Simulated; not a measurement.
# KAl3H9: from a guess to a relaxed structure

Where does this trial cell of KAl3H9 go when cell and atoms are let free, and does the end survive a random kick?

Program: an electronic-structure code. Level of theory: DFT PBE, scalar-relativistic, plane waves, PAW. These are calculated values, not measurements.

### Step 1. The starting structure

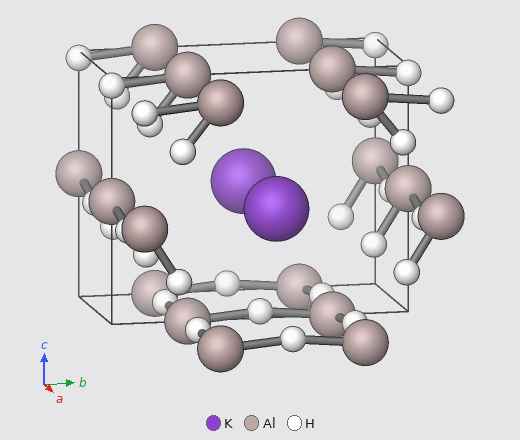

Start, viewed slightly off an axis; potassium purple, aluminium light grey, hydrogen white. 2×1×1 cells are drawn. Atoms on the faces are drawn again on the opposite ones.

Coordinates:

```
CELL_PARAMETERS angstrom
3.39024 0.00000 0.00000
0.00000 6.91307 0.00000
0.00000 0.00000 5.70143
ATOMIC_POSITIONS crystal
K 0.50000 0.50000 0.50000
Al 0.00000 0.25585 0.00000
Al 0.00000 0.74415 0.00000
Al 0.00000 0.00000 0.50000
H 0.50000 0.23531 0.02137
H 0.00000 0.00000 0.97049
H 0.00000 0.50000 0.02727
H 0.00000 0.11581 0.27867
H 0.00000 0.12863 0.80752
H 0.50000 0.76469 0.02137
H 0.00000 0.88419 0.27867
H 0.00000 0.87137 0.80752
H 0.50000 0.00000 0.43861
```

The cell is invented: 6-connected net, bridging atoms on its edges, bridges bent, guests in its cages (Pmm2, No. 25). Lengths come from tabulated atomic sizes and are only a guess.

### Step 2. A first look at the guess

File input.yaml:

```yaml
crystal:
  lattice:
    - [3.39024241, 0.0, 0.0]
    - [0.0, 6.91307148, 0.0]
    - [0.0, 0.0, 5.70142849]
  atoms:
    - { symbol: K, position: [0.5, 0.5, 0.5] }
    - { symbol: Al, position: [0.0, 0.25585448, 0.0] }
    - { symbol: Al, position: [0.0, 0.74414552, 0.0] }
    - { symbol: Al, position: [0.0, 0.0, 0.5] }
    - { symbol: H, position: [0.5, 0.23530932, 0.02136614] }
    - { symbol: H, position: [0.0, 0.0, 0.97048514] }
    - { symbol: H, position: [0.0, 0.5, 0.0272653] }
    - { symbol: H, position: [0.0, 0.11581351, 0.27867434] }
    - { symbol: H, position: [0.0, 0.12863062, 0.80752135] }
    - { symbol: H, position: [0.5, 0.76469068, 0.02136614] }
    - { symbol: H, position: [0.0, 0.88418649, 0.27867434] }
    - { symbol: H, position: [0.0, 0.87136938, 0.80752135] }
    - { symbol: H, position: [0.5, 0.0, 0.43861188] }
basis:
  ecutwfc: 420
kpoints:
  mp_grid: { grid: [6, 4, 4] }
hamiltonian:
  xc: pbe
scf:
  occupations: { method: gaussian, width: 0.1 }
  lower_state_search: "off"
output:
  forces: true
  stress: true
  eigenvalues: true
```

On the command line:

```
$ dft run input.yaml --threads 1 --pin off --max-ram 2560MiB --backend cpu --events-out ev --progress --plain --runs-dir out
```

What it wrote, shortened:

```text
Warning: RAYON_NUM_THREADS=1 ignored (pool sized by the plan → 1); use --threads N
[...]
Pseudopotentials: kind: paw
Pseudopotential: K, paw, valence charge 9, recommended cutoff 420 eV (normal), K.paw
Pseudopotential: Al, paw, valence charge 3, recommended cutoff 420 eV (normal), Al.paw
Pseudopotential: H, paw, valence charge 1, recommended cutoff 420 eV (normal), H.paw
Functional definition: PBE
[...]
Crystal: 13 atoms, lattice volume = 133.624 Å³
Basis set: ecut = 420 eV, 2599 PW (Γ), exchange–correlation on 48×96×80 points (8 copies of the dense FFT grid, shifted against one another)
Bands: 27, of which v1, the nominal top of the filled ones, is band 14 counted from 1 (13 counted from 0)
Symmetry: 4 space group operations
[...]
Fermi energy:    5.017270 eV
[...]
--- Forces (eV/Å), atoms counted from 1 ---
  atom   1  K      0.00000000     0.00000000    -0.13814345
  atom   2  Al    -0.00000000     0.97210847     3.48858811
  atom   3  Al     0.00000000    -0.97210847     3.48858811
  atom   4  Al     0.00000000     0.00000000     3.65617997
  atom   5  H      0.00000000     0.51177514     0.08766382
  atom   6  H      0.00000000     0.00000000     1.03602372
  atom   7  H      0.00000000     0.00000000     0.16935346
  atom   8  H     -0.00000000     2.59289239    -1.61126383
[...]
--- Stress (GPa, compression-positive) ---
        7.672957       0.000000       0.000000
        0.000000      12.779224       0.000000
        0.000000       0.000000      18.304652
  P = ⅓ Tr σ = 12.9189 GPa (129.189 kbar)
--- Band table (eV; the first three rows and the last of 36) ---
[... band rows left out ...]
[...]
```

Wall time 8.9 s (1 thread of Arm Neoverse V2, shared host); peak memory 0.37 GiB.

The probe gives pressure 12.9 GPa, largest force 5.02 eV/Å, gap on this mesh none (metal). A guess like this is first relaxed loosely on the coarse mesh.

(Continued in part 2 of 4.)
